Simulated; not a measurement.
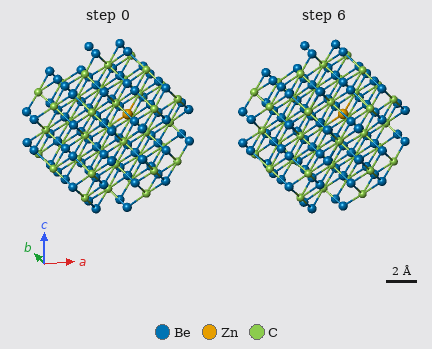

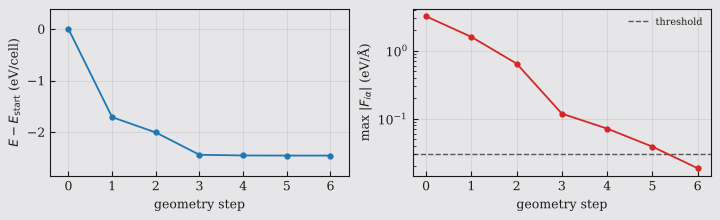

First and last geometry of a relaxation of a defect cell of composition Be63ZnC31, with the history of the run. A ball-and-stick model of the atoms within 5.8 Å of the atom that moves most (axes of the cell of the calculation (origin shifted)), seen slightly off an axis.

These are results of DFT, PBEsol, PAW, plane waves, not measurements. Settings: plane-wave cutoff 420 eV; k-point mesh 1 × 1 × 1; mesh shifted by (0.25, 0.25, 0.25); no spin polarisation; atoms relaxed in a fixed cell; force threshold 0.03 eV/Å; at most 80 steps.

Q: Did the run converge, and what did it change?

A: It converged. The atom that moves furthest is a C atom (0.17 Å along [−3 3 −2]). By element the largest moves are C 0.17 Å, Be 0.14 Å, Zn 0.04 Å. The cell doesn't change. Among the contacts that change: C–Zn 1.821 → 1.983 Å, C–Zn 1.848 → 1.984 Å, Be–C 1.917 → 1.783 Å, Be–C 1.813 → 1.938 Å. Among the angles between lasting bonds that change: C–Be–C 106.8° → 112.9°, C–Be–C 112.7° → 107.4°, C–Be–C 107.3° → 112.4°. After 6 geometry steps the energy has fallen by 2.458 eV per cell of the calculation. Largest force component: 3.2 eV/Å at the start, 0.019 eV/Å at the end. The run took 36 s on 7 threads of Arm Neoverse-V2, peak memory 1.3 GiB.

| step | E − E(0), meV/atom | largest force component, eV/Å |
| --- | --- | --- |
| 0 | 0.00 | 3.1818 |
| 1 | -18.02 | 1.5888 |
| 2 | -21.15 | 0.6437 |
| 3 | -25.71 | 0.1184 |
| 4 | -25.85 | 0.0715 |
| 5 | -25.87 | 0.0388 |
| 6 | -25.87 | 0.0187 |
